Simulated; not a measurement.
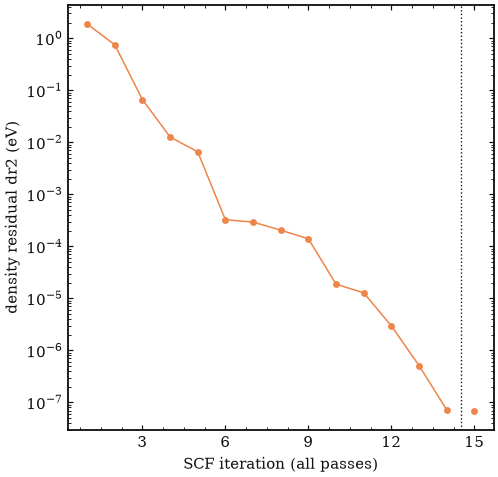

The plot shows the SCF iterations of a calculation: density residual dr2. The dotted line parts a first SCF on fewer bands from the closing SCF on all bands, which starts from the first one's density.

Program: an electronic-structure code.

```
crystal:
  lattice:
    - [4.0844300106, 0.0, 0.0]
    - [-2.0422150053, 3.5372201492, 0.0]
    - [0.0, 0.0, 4.4224658653]
  atoms:
    - { symbol: Gd, position: [0.0, 0.0, 0.0], spin: 7.84, spin_axis: [1.0, 0.0, 0.0] }
    - { symbol: Ga, position: [0.3333333333, 0.6666666667, 0.5] }
    - { symbol: Ga, position: [0.6666666667, 0.3333333333, 0.5] }
basis:
  ecutwfc: 420
  ecutrho_ratio: 4
kpoints:
  mp_grid: { grid: [8, 8, 6] }
hamiltonian:
  xc: lda
  hubbard: { sites: [{ species: Gd, l: f, u_eff: 6.0 }] }
scf:
  occupations: { method: gaussian, width: 0.05 }
  lower_state_search: "off"
output:
  forces: true
  stress: false
  eigenvalues: true
  populations: true
  hubbard: { sites: [{ species: Gd, l: f }] }
magnetization:
  noncollinear: true
  spin_orbit: false
  spin_spiral: { q: [0.33333333, 0.33333333, 0.0] }
```

Run as:
```bash
dft run input.yaml --threads 4 --pin off --max-ram 9216MiB --backend cpu --events-out ev --progress --plain --runs-dir out
```

How did this run end?

It did not finish: the time limit cut it off after 15 iterations in all. There are 2 passes, of 14 and 1 iterations. The program keeps the magnetisation out of the quasi-Newton mixer until iteration 7 and then restarts the mixer with it.

The LDA+U single point behind this (3 atoms in its input) was stopped at its time limit after 5.4 min of wall time on 4 threads of Arm Neoverse V1, with a peak memory of 4 GiB. The host was shared, so the time is rough. The program was a development build.
